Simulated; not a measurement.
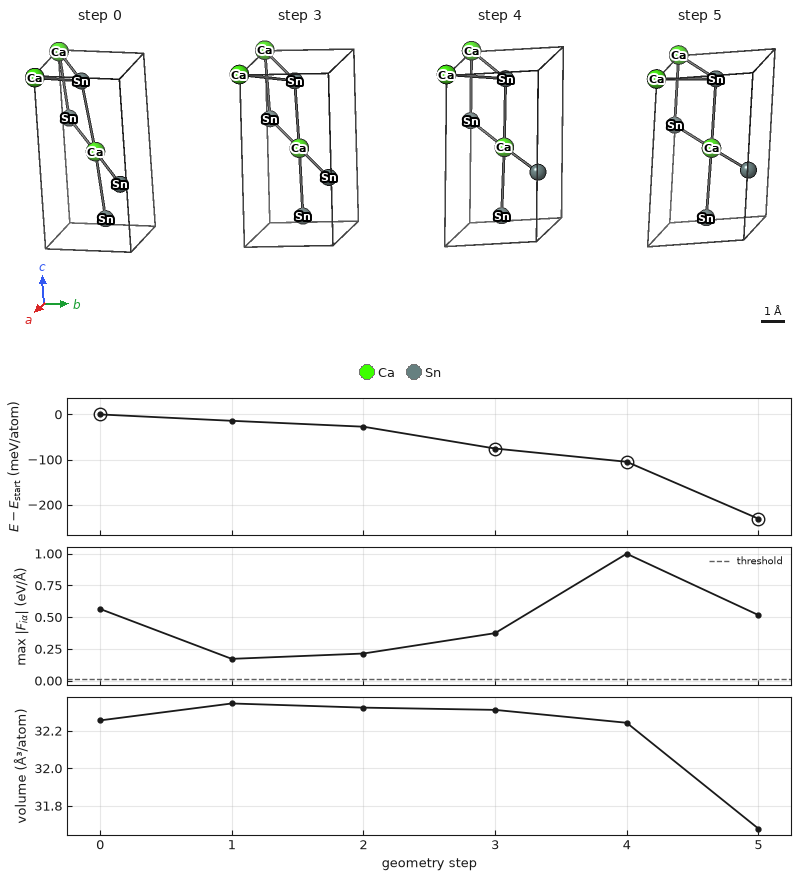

Frames of a relaxation of crystalline CaSn$_{2}$ (built on the fluorite_225 type) (coarse preliminary run), marked on the history of the run. A ball-and-stick model of the cell of the calculation, reduced to other axes, seen slightly off an axis. Lengths and directions refer to the drawn axes.

The calculation used DFT PBE, scalar-relativistic, plane waves, PAW.

The input:
```yaml
crystal:
  lattice:
    - [-3.7422803468, -0.0079723374, -3.6355325979]
    - [-3.7143110107, -3.5471812204, -0.0359416734]
    - [-7.4872813363, 3.6417822087, 3.646225578]
  atoms:
    - { symbol: Ca, position: [0.9960213799, 1.005876548, 0.0087334803] }
    - { symbol: Ca, position: [0.4983711342, 0.5094161019, 0.5028287702] }
    - { symbol: Sn, position: [0.6264650096, 0.6197973198, 0.1164126402] }
    - { symbol: Sn, position: [0.1240336367, 0.1367703134, 0.6277943464] }
    - { symbol: Sn, position: [0.877575519, 0.8625037899, 0.3739559421] }
    - { symbol: Sn, position: [0.3775333207, 0.365635927, 0.8702748209] }
basis:
  ecutwfc: 420
kpoints:
  mp_grid: { grid: [6, 6, 6] }
hamiltonian:
  xc: pbe
scf:
  occupations: { method: gaussian, width: 0.1 }
output:
  forces: true
  stress: true
  eigenvalues: true
relax:
  adjacent_minimum: "off"
  f_tol: 0.015
  max_steps: 120
  cell: { stress_tol: 0.15 }
```

Command:
```bash
dft run input.yaml --threads 1 --pin off --max-ram 2560MiB --backend cpu --events-out ev --progress --plain --runs-dir out
```

Question: What happens along the run?

Answer: The run was cut off at its time limit before the relaxation converged, so the last structure is only a point on the way. The atom that moves furthest relative to the cell is Sn3 (0.58 Å along [−1 3 0]). By element the largest moves are Sn 0.58 Å, Ca 0.11 Å. Cell: a 5.048 → 4.762 Å (−5.7 %), b 5.136 → 5.577 Å (+8.6 %), c 8.915 → 8.709 Å (−2.3 %), α 75.3° → 66.2°, β 74.1° → 74.0°, γ 61.6° → 64.8°. Volume −1.8 %. Among the contacts that change: Sn3–Sn5 3.770 → 3.030 Å, Sn4–Sn6 3.615 → 3.036 Å, Sn3–Sn6 3.540 → 2.975 Å, Sn4–Sn5 3.657 → 3.132 Å. Among the angles between lasting bonds that change: Ca1–Sn3–Ca2 103.4° → 123.6°, Ca1–Sn6–Ca2 112.1° → 93.2°, Ca1–Sn3–Ca1 111.5° → 92.7°. The space group stays P1 (No. 1). After 5 geometry steps the energy has fallen by 231 meV per atom. The largest force component goes from 0.56 to 0.52 eV/Å. The pressure goes from 0.20 to 1.47 GPa. Cost: 11 min on 1 thread of Arm Neoverse V2, on a shared host, peak memory 0.97 GiB. From step 0 to 3: Sn3 moves most (0.38 Å), volume +0.2 %, energy −75.5 meV per atom. From step 3 to 4: Sn6 moves most (0.22 Å), volume −0.2 %, energy −29.4 meV per atom. From step 4 to 5: Sn atoms move most (0.17 Å), volume −1.7 %, energy −126 meV per atom.
